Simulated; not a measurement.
# Band gap of SnSSe/SnSSe (1T multilayer) from density functionals to GW

Wanted: a ladder of band gaps for SnSSe/SnSSe (1T multilayer), cheapest first.

Main program and level: unnamed code; density functionals, hybrids and G0W0, plane waves, PAW.

**1. The starting structure**

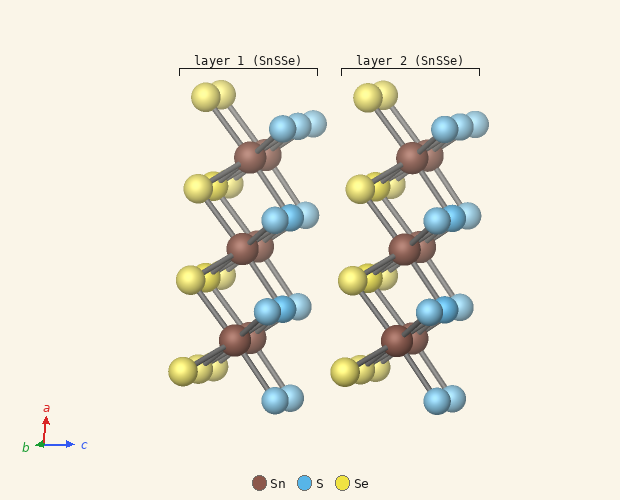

The starting structure, seen from the side, with the c axis across the page (tin brown, sulfur blue, selenium yellow). 2×1×1 cells are drawn. Some periodic images of atoms are drawn too.

The cell holds 6 atoms: 2 Sn, 2 S and 2 Se. Cell: a = 3.754 Å, b = 3.754 Å, c = 41.200 Å, α = 90.0°, β = 90.0°, γ = 120.0°. Regions: layer 1 (SnSSe), 3 atoms (1 Sn, 1 S and 1 Se); layer 2 (SnSSe), 3 atoms (1 Sn, 1 S and 1 Se). Vacuum lies along c.

The structure was relaxed with PBE-D3(BJ). At the settings of the band run the largest force is still 0.10 eV/Å. The runs that relaxed it are not among those shown. The Coulomb interaction is cut off across the vacuum.

**2. PBE on the 6×6×1 mesh**

The cheap functional maps the bands first; the places of the edges decide which points the dearer methods must see.

This step: DFT, PBE, plane waves, PAW; PAW set soft_1.

File input.yaml:

```yaml
crystal:
  lattice:
    - [3.7538107982, 0.0, 0.0]
    - [-1.8769053991, 3.2508955122, 0.0]
    - [0.0, 0.0, 41.2]
  atoms:
    - { symbol: Sn, position: [0.0, 0.0, 0.4302469674] }
    - { symbol: S, position: [0.3333333333, 0.6666666667, 0.4656831609] }
    - { symbol: Se, position: [0.6666666667, 0.3333333333, 0.391043092] }
    - { symbol: Sn, position: [0.0, 0.0, 0.5735173922] }
    - { symbol: S, position: [0.3333333333, 0.6666666667, 0.608956908] }
    - { symbol: Se, position: [0.6666666667, 0.3333333333, 0.5343560143] }
  periodic: [true, true, false]
kpoints:
  mp_grid: { grid: [6, 6, 1] }
  band_path:
    path:
      - [0, 0, 0]
      - [0.5, 0, 0]
      - [0.3333333333333, 0.3333333333333, 0]
      - [0, 0, 0]
    npoints: 10
hamiltonian:
  xc: pbe
  pseudopotentials: { kind: paw, paw: { folder: soft_1 } }
scf:
  occupations: { method: fermi_dirac, width: 0.02 }
  n_extra_bands: 6
output:
  eigenvalues: true
  forces: true
  stress: true
  write_density: true
  write_potential: true
  elf: true
  volumetric_format: npy
```

Command:

```bash
dft run input.yaml --threads 4 --pin off --max-ram 17510MiB --backend cpu --events-out ev --progress --plain --runs-dir out
```

Numbers of over 12 decimals in the logs are rounded to 6 here.

The log of the run:

```text
scf.n_extra_bands = 6 over 36 filled bands (N_el = 72.0): the run solves 42 bands
Engine: dft, aarch64-unknown-linux-gnu
Pseudopotentials: kind: paw
Pseudopotential: Sn, paw, valence charge 14, recommended cutoff 420 eV (normal), soft_1/Sn.paw
Pseudopotential: S, paw, valence charge 6, recommended cutoff 420 eV (normal), soft_1/S.paw
Pseudopotential: Se, paw, valence charge 16, recommended cutoff 420 eV (normal), soft_1/Se.paw
Functional definition: PBE
  parameter kappa = 0.804
  parameter beta = 0.066725
  exchange = pbe_x(kappa = kappa, mu = beta*pi^2/3)
  correlation = pbe_c(beta = beta)
Crystal: 6 atoms, lattice volume = 502.774 Å³
Basis set: ecut = 420 eV, 9893 PW (Γ), exchange–correlation on 54×54×576 points (8 copies of the dense FFT grid, shifted against one another)
Bands: 42, of which v1, the nominal top of the filled ones, is band 36 counted from 1 (35 counted from 0)
Symmetry: 6 space group operations
Space group: P3m1 (ITA 156), of the structure as read, at distance tolerance 8.0e-5 Å
k-points: 7 of 36 (time reversal used)
Non-local potential: Sn, projectors of the file, l = 0: 2, l = 1: 2, l = 2: 2, l = 3: 1
Non-local potential: S, projectors of the file, l = 0: 2, l = 1: 2, l = 2: 1
Non-local potential: Se, projectors of the file, l = 0: 2, l = 1: 2, l = 2: 3, l = 3: 1
PAW form: soft (Blöchl's): semilocal exchange-correlation on the pseudo side does not see the compensation charge
PAW one-centre angular grid: Sn, 590 points (default); XC on 64 Gauss nodes
PAW one-centre angular grid: S, 110 points (default); XC on 64 Gauss nodes
PAW one-centre angular grid: Se, 590 points (default); XC on 64 Gauss nodes
Initial density: superposition of atomic densities (neutral atoms: chi_scale 0, normalization atom)
Initial wavefunctions: pseudopotential atomic-orbital guess
Functional: x = pbe(κ = 0.804, μ = 0.219515), c = pbe(β = 0.066725)
SCF iter   1: F=—  HF=-24793.673367 eV  |F-HF|=—  |Δ(HF+E_count)|=         —  Δρ=1.91e-2  dr2=2.99e0  ethr=3.10e-3  ⟨swp⟩=17.9  Hψ=1951  notcnv=0
preconditioner: auto → Resta (q_TF=auto, 1.973 Å⁻¹)  ε∞=1.6  [insulator: Δε(μ)=1.154 eV  Ē_g=14.886 eV  σ=0.020 eV  W_gap=1.00  n_scr=54 (ndim 8)  ℏωp=11.9 eV  f_vac=0.694  D(μ)=0.00/eV (n_scr^D=0)  ε∞_Penn≈1.6  vacuum switching on, ρ_ref=1.6e-2 e/Å³]
SCF iter   2: F=—  HF=-24792.982345 eV  |F-HF|=—  |Δ(HF+E_count)|=   6.91e-1  Δρ=8.70e-3  dr2=1.19e0  ethr=3.10e-3  ⟨swp⟩=4.3  Hψ=586  notcnv=0  defer=13
SCF iter   3: F=—  HF=-24793.263719 eV  |F-HF|=—  |Δ(HF+E_count)|=   2.81e-1  Δρ=9.04e-3  dr2=1.34e1  ethr=1.66e-3  ⟨swp⟩=4.4  Hψ=506  notcnv=0  defer=11  recentre
SCF iter   4: F=—  HF=-24792.914597 eV  |F-HF|=—  |Δ(HF+E_count)|=   3.49e-1  Δρ=4.96e-3  dr2=4.68e-1  ethr=1.66e-3  ⟨swp⟩=4.6  Hψ=755  notcnv=0  defer=8
SCF iter   5: F=—  HF=-24792.887650 eV  |F-HF|=—  |Δ(HF+E_count)|=   2.69e-2  Δρ=2.13e-3  dr2=1.31e-1  ethr=6.50e-4  ⟨swp⟩=3.6  Hψ=428  notcnv=0  defer=9
SCF iter   6: F=—  HF=-24792.880212 eV  |F-HF|=—  |Δ(HF+E_count)|=   7.44e-3  Δρ=1.16e-3  dr2=4.10e-2  ethr=1.82e-4  ⟨swp⟩=3.0  Hψ=439  notcnv=0  defer=13
SCF iter   7: F=—  HF=-24792.876009 eV  |F-HF|=—  |Δ(HF+E_count)|=   4.20e-3  Δρ=3.90e-4  dr2=1.29e-3  ethr=5.69e-5  ⟨swp⟩=4.3  Hψ=435  notcnv=0  defer=13
SCF iter   8: F=—  HF=-24792.876056 eV  |F-HF|=—  |Δ(HF+E_count)|=   4.65e-5  Δρ=1.82e-4  dr2=1.12e-3  ethr=1.79e-6  ⟨swp⟩=3.7  Hψ=648  notcnv=0  defer=12
SCF iter   9: F=—  HF=-24792.875908 eV  |F-HF|=—  |Δ(HF+E_count)|=   1.48e-4  Δρ=6.48e-5  dr2=1.37e-4  ethr=1.55e-6  ⟨swp⟩=2.4  Hψ=390  notcnv=0  defer=11
SCF iter  10: F=—  HF=-24792.875900 eV  |F-HF|=—  |Δ(HF+E_count)|=   7.91e-6  Δρ=2.59e-5  dr2=8.22e-6  ethr=1.90e-7  ⟨swp⟩=2.9  Hψ=462  notcnv=0  defer=11
SCF iter  11: F=—  HF=-24792.875987 eV  |F-HF|=—  |Δ(HF+E_count)|=   8.71e-5  Δρ=1.75e-5  dr2=4.04e-6  ethr=1.14e-8  ⟨swp⟩=3.0  Hψ=582  notcnv=0  defer=11
SCF iter  12: F=—  HF=-24792.875986 eV  |F-HF|=—  |Δ(HF+E_count)|=   6.99e-7  Δρ=7.98e-6  dr2=1.33e-6  ethr=5.61e-9  ⟨swp⟩=2.6  Hψ=423  notcnv=0  defer=11
SCF iter  13: F=-24792.875986 eV  HF=-24792.875986 eV  |F-HF|=1.92e-8  |Δ(HF+E_count)|=   1.70e-7  Δρ=2.18e-6  dr2=4.42e-8  ethr=1.39e-10  ⟨swp⟩=26.1  Hψ=3333  notcnv=0
SCF 1 converged in 13 iterations: F = -24792.875986 eV  dr2 = 4.42e-8
[...]
NSCF: frozen V_eff on 31 k-points
SCF converged after 13 iterations
Free energy (F): -24792.875986 eV
Harris-Foulkes:  -24792.875986 eV  (|F-HF|=1.92e-8)
Internal energy: -24792.875986 eV  (E = F + TS)
E sigma→0 (E₀):  -24792.875986 eV
Fermi energy:    -5.711692 eV
--- Per-component energies (eV) ---
  E_band       = -1960.816655
  E_kinetic    = 768.238153
  E_local      = -262858.029156  (includes V_loc(G=0)·N_el)
  E_nonlocal   = -349.527177
  E_hartree    = 131015.875745
  E_xc         = -597.539453
  E_vxc        = -504.085726  (∫ρ·V_xc dr)
  E_paw        = -14220.596728  (= ΣΔE_a)
  E_vpaw       = -1049.136288  (= ΣTr[D̂ρ^β])
  E_aug_tail   = -0.000163  (compensation charges beyond the density's cutoff)
  E_ewald      = 121448.702794
  E_smearing   = -0.000000  (= −TS)
  E_closure    = -0.000000  (closes the sum)
  Σ components = -24792.875986   (vs F -24792.875986, Δ=0.00e0)
--- Forces (eV/Å), atoms counted from 1 ---
  atom   1  Sn    -0.00000000    -0.00000000    -0.06157628
  atom   2  S      0.00000000     0.00000000    -0.02361267
  atom   3  Se    -0.00000000    -0.00000000    -0.09621806
  atom   4  Sn     0.00000000    -0.00000000     0.07094405
  atom   5  S      0.00000000     0.00000000     0.08072700
  atom   6  Se     0.00000000    -0.00000000     0.02972924
  max |Σ_I F_I| component: 6.72e-6 eV/Å
--- 2D stress c σ (N/m, compression-positive) ---
        2.382541       0.000000       0.000000
        0.000000       2.382541       0.000000
        0.000000       0.000000       0.000000
  P = ½ c Tr σ = 2.3825 N/m
--- Band table (eV; the first three rows and the last of 7) ---
  k-point 0: bands = [... 32 lower, -6.2835, -6.2835, -6.1163, -6.1163, -4.6999, -3.9077, -2.9820, -2.7161, ... 2 higher]
  k-point 1: bands = [... 32 lower, -7.3092, -6.5491, -6.3871, -6.1636, -4.0117, -3.6982, -2.2188, -1.8500 (-1.8500°), ... 2 higher]
  k-point 2: bands = [... 32 lower, -7.2343, -6.7281, -6.6599, -6.3711, -4.8778, -4.4979, -1.9829, -1.6683, ... 2 higher]
  k-point 6: bands = [... 32 lower, -7.5737, -7.4116, -6.8465, -6.7221, -4.5350, -3.8688, -1.1267, -1.0187, ... 2 higher]
  ° read free of the cell's end (the report's vacuum.weakly_bound_levels)
```

Elapsed: 17 s, on 4 threads of Arm Neoverse V1, shared host; peak memory 1 GiB.

The column dr2 measures how far the density is from self-consistency, as an energy; F and HF (Harris–Foulkes) agree once it is small.

This step gave:

```
filled bands                    : 36
gap                             : 0.8119 eV
valence top at                  : k = (0.050, 0.000, 0.000)
conduction bottom at            : M
least direct gap                : 1.180 eV
cell height                     : 41.2 Å
thickness between outer atoms   : 8.978 Å
ionisation potential (top face) : 6.382 eV
electron affinity (top face)    : 5.570 eV
```

The gap is indirect, with the least direct gap 0.37 eV higher.

**3. PBE+SOC on the 6×6×1 mesh**

The many-body steps leave out spin-orbit coupling, so its effect is taken from a two-component run, with twice the bands.

This step: DFT, PBE with spin-orbit coupling, plane waves, PAW; PAW set soft_1.

Edit input.yaml of step 2 so:

```diff
@@ -17,13 +17,16 @@
     path:
-      - [0, 0, 0]
-      - [0.5, 0, 0]
-      - [0.3333333333333, 0.3333333333333, 0]
-      - [0, 0, 0]
-    npoints: 10
+      - [0.0, 0.0, 0.0]
+      - [0.5, 0.0, 0.0]
+      - [0.3333333333, 0.3333333333, 0.0]
+      - [0.05, 0.0, 0.0]
+    npoints: 1
 hamiltonian:
   xc: pbe
-  pseudopotentials: { kind: paw, paw: { folder: soft_1 } }
+  pseudopotentials: { kind: paw_fr, paw: { folder: soft_1 } }
 scf:
   occupations: { method: fermi_dirac, width: 0.02 }
-  n_extra_bands: 6
+  n_extra_bands: 12
+magnetization:
+  noncollinear: true
+  spin_orbit: true
 output:
@@ -32,5 +35 @@
   stress: true
-  write_density: true
-  write_potential: true
-  elf: true
-  volumetric_format: npy
```

The log of the run:

```text
[...]
non-collinear run that drives no moment, with spin-orbit: no starting moment large enough to seed its density (crystal.atoms[].spin), no starting occupations that ask for one, no magnetisation constraint and no magnetic field, so the semilocal B_xc is pinned to zero
Crystal: 6 atoms, lattice volume = 502.774 Å³
Basis set: ecut = 420 eV, 9893 PW (Γ), exchange–correlation on 54×54×576 points (8 copies of the dense FFT grid, shifted against one another)
Bands: 84, of which v1, the nominal top of the filled ones, is band 72 counted from 1 (71 counted from 0)
Symmetry: 6 space group operations + 6 with time reversal
[...]
k-points: 7 of 36 (time reversal used)
Projection manifold: j_resolved (fully-relativistic pseudo-atomic orbitals)
[...]
atom   3  Se    -0.00000000    -0.00000000    -0.09991510
  atom   4  Sn     0.00000000    -0.00000000     0.07696089
  atom   5  S      0.00000000     0.00000000     0.07802004
  atom   6  Se     0.00000000    -0.00000000     0.02628507
  max |Σ_I F_I| component: 2.16e-5 eV/Å
--- 2D stress c σ (N/m, compression-positive) ---
        2.382688       0.000000       0.000000
        0.000000       2.382688       0.000000
        0.000000       0.000000       0.000000
  P = ½ c Tr σ = 2.3827 N/m
--- Band table (eV; the first three rows and the last of 7) ---
  k-point 0: bands = [... 68 lower, -6.1412, -6.1412, -5.9741, -5.9741, -4.6884, -4.6884, -3.8957, -3.8957, ... 8 higher]
  k-point 1: bands = [... 68 lower, -6.3744, -6.3679, -6.1510, -6.1329, -4.0323, -3.9869, -3.7185, -3.6665, ... 8 higher]
  k-point 2: bands = [... 68 lower, -6.6503, -6.6416, -6.3539, -6.3519, -4.8888, -4.8552, -4.5075, -4.4751, ... 8 higher]
  k-point 6: bands = [... 68 lower, -6.9155, -6.7981, -6.7190, -6.6981, -4.5640, -4.4967, -3.9008, -3.8246, ... 8 higher]
  ° read free of the cell's end (the report's vacuum.weakly_bound_levels)
[key lines of the parts left out:]
SCF converged after 11 iterations
Magnetization: |M| = 0.0000 μB,  M = (+0.0000, +0.0000, +0.0000) μB
Free energy (F): -24797.493342 eV
Fermi energy:    -5.645678 eV
```

Wall time 62 s (4 threads); peak memory 3.1 GiB; 4.1 min of CPU time.

Numbers from this step:

- gap: 0.6787 eV
- valence top at: Γ
- conduction bottom at: M
- least direct gap: 1.179 eV
- cell height: 41.2 Å
- thickness between outer atoms: 8.978 Å
- ionisation potential (top face): 6.245 eV
- electron affinity (top face): 5.566 eV

The gap stands −0.13 eV against PBE.

**4. HSE06 on the 6×6×1 mesh**

HSE06 mixes in a quarter of exact exchange at short range. Exchange couples all pairs of k points, which makes a full band path dear, so levels are read on the mesh and at chosen points.

This step: DFT, HSE06, plane waves, PAW; PAW set soft_1.

Edit input.yaml of step 3 so:

```diff
@@ -23,13 +23,8 @@
 hamiltonian:
-  xc: pbe
-  pseudopotentials: { kind: paw_fr, paw: { folder: soft_1 } }
+  xc: hse06
+  pseudopotentials: { kind: paw, paw: { folder: soft_1 } }
 scf:
-  occupations: { method: fermi_dirac, width: 0.02 }
-  n_extra_bands: 12
-magnetization:
-  noncollinear: true
-  spin_orbit: true
+  occupations: { method: fixed }
+  n_extra_bands: 6
 output:
   eigenvalues: true
-  forces: true
-  stress: true
```

The log of the run:

```text
[...]
davidson cushion auto → on  (no smearing: the cushion is to keep the highest requested band from converging to the state above it; pin scf.eigensolver.cushion to override)
Crystal: 6 atoms, lattice volume = 502.774 Å³
Basis set: ecut = 420 eV, 9893 PW (Γ)
Bands: 42, of which v1, the nominal top of the filled ones, is band 36 counted from 1 (35 counted from 0)
[... 1 set-up line as in the run before ...]
[...]
k-points: 7 of 36 (time reversal used)
[...]
k-point 0: bands = [... 32 lower, -6.8661, -6.8661, -6.6542, -6.6542, -4.4805, -3.6553, -2.7218, -2.4102, ... 2 higher]
  k-point 1: bands = [... 32 lower, -7.9774, -7.1789, -6.9741, -6.7078, -3.7753, -3.4131, -1.9131, -1.4943, ... 2 higher]
  k-point 2: bands = [... 32 lower, -7.9464, -7.3680, -7.2723, -6.9404, -4.7232, -4.2948, -1.6607, -1.3171, ... 2 higher]
  k-point 6: bands = [... 32 lower, -8.3120, -8.1002, -7.5150, -7.3432, -4.3334, -3.5823, -0.7622, -0.6123, ... 2 higher]
  the weakly bound empty levels are not read free of the cell's end (exact_exchange)
[key lines of the parts left out:]
Free energy (F): -24805.190028 eV
Fermi energy:    -6.654213 eV
```

Wall time 4.8 min (4 threads); peak memory 9.1 GiB; 18 min of CPU time.

Numbers from this step:

| Item | Value |
| --- | --- |
| gap | 1.470 eV |
| valence top at | k = (0.050, 0.000, 0.000) |
| conduction bottom at | M |
| least direct gap | 1.884 eV |
| ionisation potential (top face) | 6.940 eV |
| electron affinity (top face) | 5.470 eV |

The gap stands +0.66 eV against PBE.

**5. G0W0@PBE, 6×6×1 mesh, 598 empty bands, screening to 65 eV, PAW set soft_1 files**

G0W0 replaces the xc potential by the self-energy, built once from these orbitals. Only a window of levels is corrected, while the sums run over the empty bands that the input names. This step takes PAW set soft_1 files.

This step: G0W0 on PBE, plane waves, PAW; PAW set soft_1.

Edit input.yaml of step 4 so:

```diff
@@ -15,11 +15,4 @@
   mp_grid: { grid: [6, 6, 1] }
-  band_path:
-    path:
-      - [0.0, 0.0, 0.0]
-      - [0.5, 0.0, 0.0]
-      - [0.3333333333, 0.3333333333, 0.0]
-      - [0.05, 0.0, 0.0]
-    npoints: 1
 hamiltonian:
-  xc: hse06
+  xc: pbe
   pseudopotentials: { kind: paw, paw: { folder: soft_1 } }
@@ -27,4 +20,8 @@
   occupations: { method: fixed }
-  n_extra_bands: 6
-output:
-  eigenvalues: true
+  convergence: { dr2_threshold: 1.0e-10 }
+gw:
+  n_empty_bands: 598
+  ecut_chi: 65.0
+  qp_bands: [v2, c2]
+  qp_kpoints: band_edges
+  screening: { model: contour_deformation }
```

The log of the run:

```text
[...]
Crystal: 6 atoms, lattice volume = 502.774 Å³
Basis set: ecut = 420 eV, 9893 PW (Γ)
Bands: 44, of which v1, the nominal top of the filled ones, is band 36 counted from 1 (35 counted from 0)
[... 1 set-up line as in the run before ...]
[...]
k-points: 7 of 36 (time reversal used)
[...]
1    38     -3.6980   -11.8399    -3.2723   -15.7434  0.7320    -3.0518    -3.0668  root
[...]
6    35     -6.8464   -17.5356     2.2725   -14.8793  0.7010    -7.2368    -7.2302  root
     6    36     -6.7220   -17.4052     2.0138   -15.0059  0.7144    -7.1138    -7.1075  root
     6    37     -4.5349   -10.8861    -3.0425   -14.4782  0.7411    -3.9756    -3.9853  root
     6    38     -3.8686   -11.4717    -3.3762   -15.4769  0.7235    -3.2170    -3.2396  root
[key lines of the parts left out:]
SCF converged after 16 iterations
Free energy (F): -24792.876062 eV
Fermi energy:    -6.116154 eV
```

It took 19 min on 4 threads; peak memory 8.1 GiB.

This step gave:

```
bands summed                                 : 634
plane waves in the screening matrix          : 637
G0W0 gap on the mesh                         : 1.632 eV
k of the valence top                         : 0, 0, 0
k of the conduction bottom                   : 0, -0.5, 0
starting gap on the mesh                     : 0.8123 eV
least direct G0W0 gap on the computed points : 2.007 eV
```

The gap on the mesh goes from 0.81 eV to 1.63 eV, a correction of +0.82 eV. Between the two edge states, bare exchange in place of the xc potential would open the gap by 5.32 eV, and correlation takes back 4.50 eV.

**6. The ladder**

Times are wall times on 4 threads of Arm Neoverse V1, shared host, good to a factor of about two. G0W0 rows are gaps on the mesh, lowered by the amount that the mesh misses the start's edges, a rough step that assumes the same correction there, and left as they are where G0W0 moved an edge. Each GW time includes its own self-consistent start, and the row with a band path holds that path's cost.

```
   level   mesh  empty bands, cutoff  gap (eV)  least direct gap (eV)     time
     PBE  6×6×1                    -      0.81                   1.18     17 s
 PBE+SOC  6×6×1                    -      0.68                   1.18     62 s
   HSE06  6×6×1                    -      1.47                   1.88  4.8 min
G0W0@PBE  6×6×1           598, 65 eV      1.63                      -   19 min
```

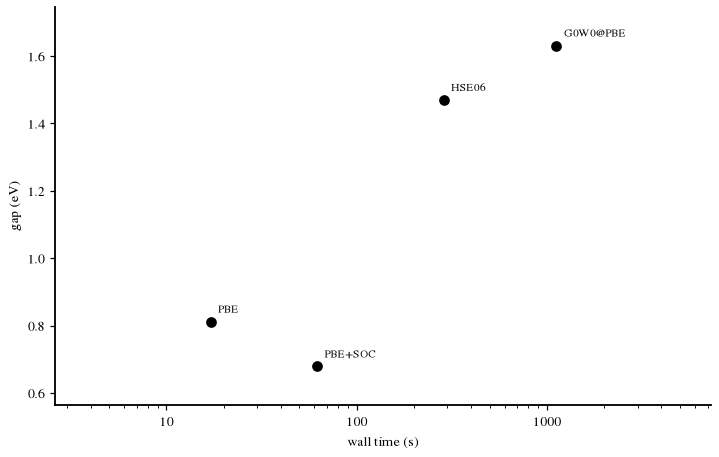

Gap against wall time for each level.

**7. Summary of results**

| Quantity | Value |
| --- | --- |
| PBE | 0.81 eV |
| PBE+SOC | 0.68 eV |
| HSE06 | 1.47 eV |
| G0W0@PBE | 1.63 eV (634 bands) |
| how G0W0 is read | gap on the mesh, lowered by the amount that the mesh misses the start's edges, a rough step that assumes the same correction there |
| known limits | not at the basis limit; coarse mesh for a sheet; no spin-orbit coupling |

In words: The lowest rung within 0.25 eV of G0W0@PBE is HSE06 (1.47 eV). Of the functionals, HSE06 lies nearest G0W0@PBE (−0.16 eV), at 0.26 times its time. Spin-orbit coupling changes the PBE gap by −0.13 eV; only rows marked SOC hold it. Bands and cutoff are finite, so the gap is not at the basis limit. The miss can reach some tenths of an eV and take either sign; the mesh is an error of its own. The mesh in the plane is coarse for a sheet; gap and any exciton binding can still move on denser ones.

[Paths, hosts, dates, memory and timing lines, banners, echoed tables and standing remarks are left out of the program output.]

[Logs are printed without paths, hosts, clocks, repeated set-up lines and the standing remarks that a program may print on its own settings, such as how far it seeks lower states.]

[Runs of the session that timed out or met a known fault of the program may be left out.]

[Cells called generated may have been cut or substituted from an entry of the Crystallography Open Database or the Materials Project.]

[Hosts, paths, dates, database ids (printed as entryN), source tags and the programs' standing remarks are cut or masked in the printed files.]
